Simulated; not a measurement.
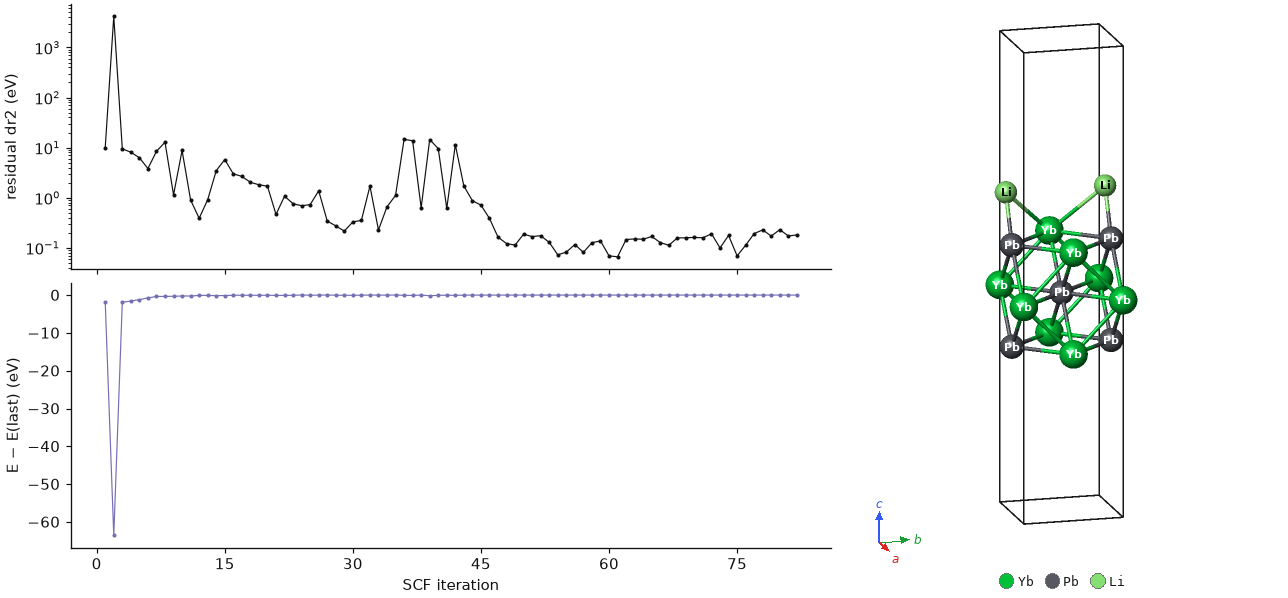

Beside the plot: the structure.

The plot shows the SCF iterations of a calculation: density residual dr2, Harris–Foulkes energy less its last value.

LiYb₃Pb₃ (slab, 7 atoms in the cell), run with an electronic-structure code.

```
crystal:
  lattice:
    - [4.5298557043, 0.0, 0.0]
    - [0.0, 5.0891014397, 0.0]
    - [0.0, 0.0, 24.0891014397]
  atoms:
    - { symbol: Yb, position: [0.0, 0.5, 0.3528566651] }
    - { symbol: Pb, position: [0.5, 0.0, 0.3528566651] }
    - { symbol: Yb, position: [0.0, 0.0, 0.4607370092] }
    - { symbol: Pb, position: [0.5, 0.5, 0.4607361999] }
    - { symbol: Yb, position: [0.0, 0.5, 0.5688507863] }
    - { symbol: Pb, position: [0.5, 0.0, 0.5683826602] }
    - { symbol: Li, position: [0.25, 1.0, 0.6688580053] }
basis:
  ecutwfc: 420
  precision: f64
kpoints:
  mp_grid: { grid: [7, 6, 1] }
hamiltonian:
  xc: pbesol
scf:
  occupations: { method: methfessel_paxton, width: 0.2 }
  eigensolver: { kind: davidson }
output:
  forces: true
  eigenvalues: true
efield:
  axis: 3
  dipole_correction: true
  ramp_width: 0.04
```

Launched with:
```bash
dft run input.yaml --threads 4 --pin off --max-ram 10240MiB --backend cpu --events-out ev --progress --plain --runs-dir out
```

Was self-consistency reached?

Answer. It was still iterating, at step 82, when the time limit ended it. After 5 sharp jumps up on the way, the residual stalls around 0.1 from about step 47 on.

Read the residual at the first and at the last step drawn.

Answer. It starts near 10 and ends near 0.2 eV.

Cost: the run behind this (7 atoms in its input) was stopped at its time limit after 2.5 min of wall time on 4 threads of Arm Neoverse V1, with a peak memory of 1.3 GiB. The host was shared, and the program was a development build.
